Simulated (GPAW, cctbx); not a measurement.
# Structure factors of ZnSiAs₂ by PBE, LDA and RPBE

ZnSiAs₂, tetragonal, space group I4̄2d (No. 122), a = 5.671 Å and c = 11.038 Å. The same cell was run with PBE, LDA and RPBE in GPAW, and the bars show how far three structure factors of the conventional cell lie from those by PBE. The geometry is the one relaxed with PBE. Core electrons are frozen as in free atoms.

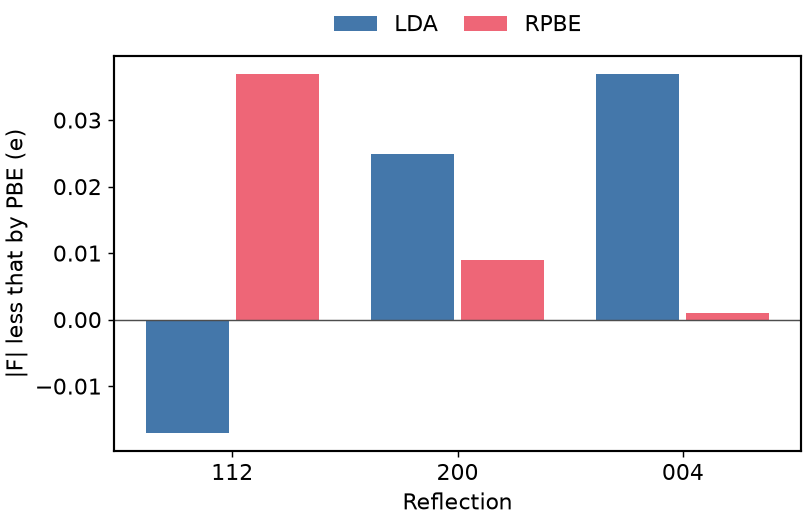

| functional | F(112) (e) | F(200) (e) | F(004) (e) |
| --- | --- | --- | --- |
| PBE | 269.187 | 75.884 | 76.682 |
| LDA | 269.170 | 75.909 | 76.719 |
| RPBE | 269.224 | 75.893 | 76.683 |

The largest difference is 0.037 e, by LDA on 004. For comparison, bonding itself changes |F| of 004 by 0.649 e with PBE, so the choice of functional is a small correction to it. The structure is taken as given: this run doesn't tell whether it is the form that the compound takes at room conditions.

Values given without a source come from calculations.

Wall times of the underlying runs (ZnSiAs2), on shared hosts:

| program | run | level | atoms | k-mesh | cutoff | hardware | runs | wall time |
| --- | --- | --- | --- | --- | --- | --- | --- | --- |
| GPAW | SCF and density | PBE | 8 | 4×4×4 | 450 eV | 4 MPI ranks of Arm Neoverse V2 | 1 | 20 s |
| cctbx | structure factors | – | – | – | – | 1 thread of Arm Neoverse V2 | 3 | 0.27 to 0.28 s each |
| GPAW | SCF and density | LDA | 8 | 4×4×4 | 450 eV | 4 MPI ranks of Arm Neoverse V2 | 1 | 18 s |
| GPAW | SCF and density | RPBE | 8 | 4×4×4 | 450 eV | 4 MPI ranks of Arm Neoverse V2 | 1 | 22 s |

Each time is that of one step. Some steps read the files of earlier runs, which need not all be listed here.
